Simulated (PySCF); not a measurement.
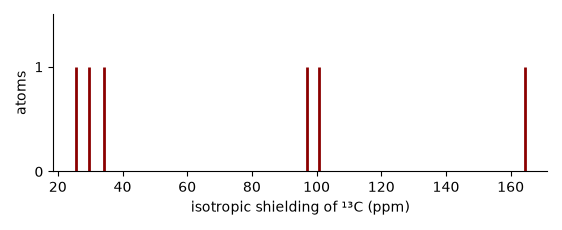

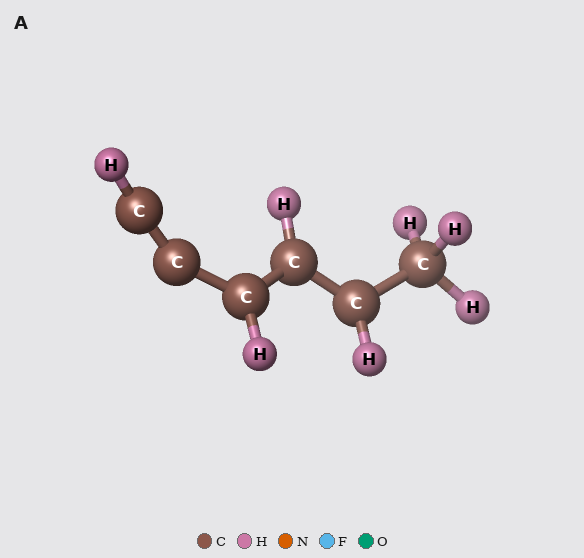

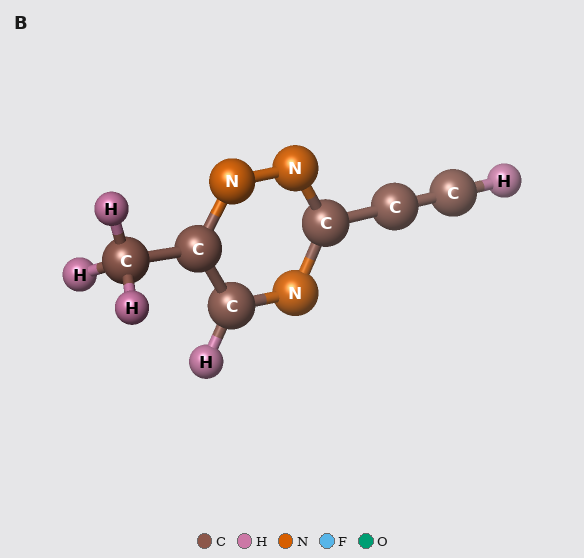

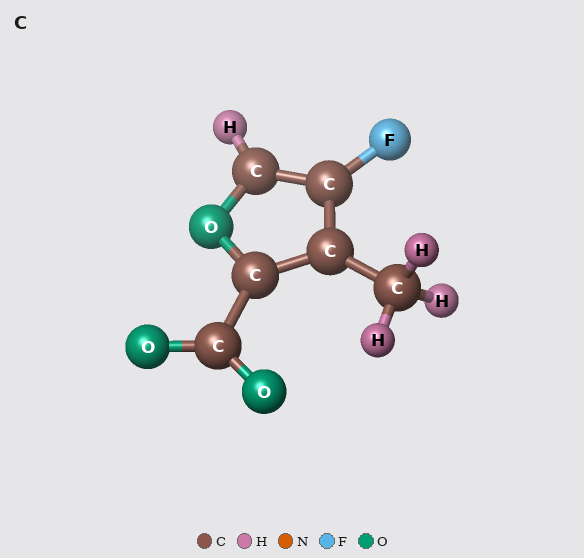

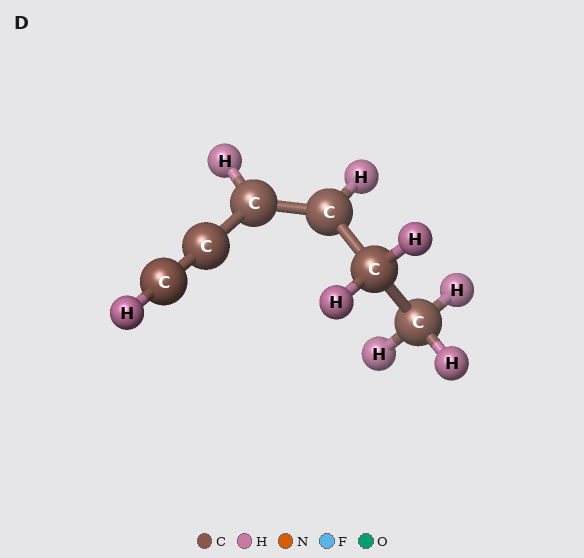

The sticks are computed shieldings of one of the molecules, for one fixed geometry (GFN2-xTB) with near-equal lines merged to their mean. Low shielding means a high chemical shift. Method: GIAO PBE0/pcSseg-1 NMR shielding, non-relativistic, gas phase (PySCF 2.14.0).

### Match the spectrum to a structure.

B, `C#Cc1ncc(C)nn1`. Its 6 C atoms give lines at 25.5, 29.7, 34.2, 97.0, 100.9, 164.4 ppm.

Run times: 4 timed runs behind this (PBE0/pcSseg-1 NMR shielding; inputs of 13 to 14 atoms) took 21 to 78 s of wall time each, on one thread of Intel Xeon at 2.6 GHz (where recorded). Some hosts were shared, so the times are rough.
